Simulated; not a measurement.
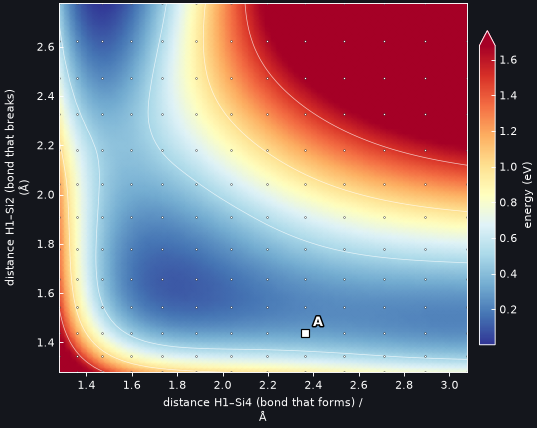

The reacting system H₄Si₂ (one molecule; an intramolecular 1,2-shift). The first coordinate is: distance H1–Si4 (bond that forms); the second: distance H1–Si2 (bond that breaks). Relaxed at each point: all other coordinates. The scan uses a 13 × 13 grid. Points are written as (first, second). Energies: eV, counted from the lowest grid point. The reference is spin-restricted, so regions where a bond is pulled apart into radicals lie too high. Method: RKS PBE0-D4/def2-TZVP.

The picture shows a smooth colour map with a few white contour lines, dots at the grid points, one colour for all values above the top of the scale, the point A. Between grid points the surface is interpolated.

Question: Is A at rest? If not, where is it pushed?

Answer: A, at (2.362 Å, 1.438 Å), is not a stationary point. The computed force is 0.036 eV for each Å towards larger values of the first coordinate and 1.7 eV for each Å towards larger values of the second coordinate.

The run behind this (6 atoms in its input) needed 18 min of wall time on one thread of Arm Neoverse V1. Command: `dft run input.yaml --threads 1 --pin off --max-ram 2560MiB --backend cpu --events-out ev --progress --plain --runs-dir out`. The host was shared, so the time is rough. The program was a development build.
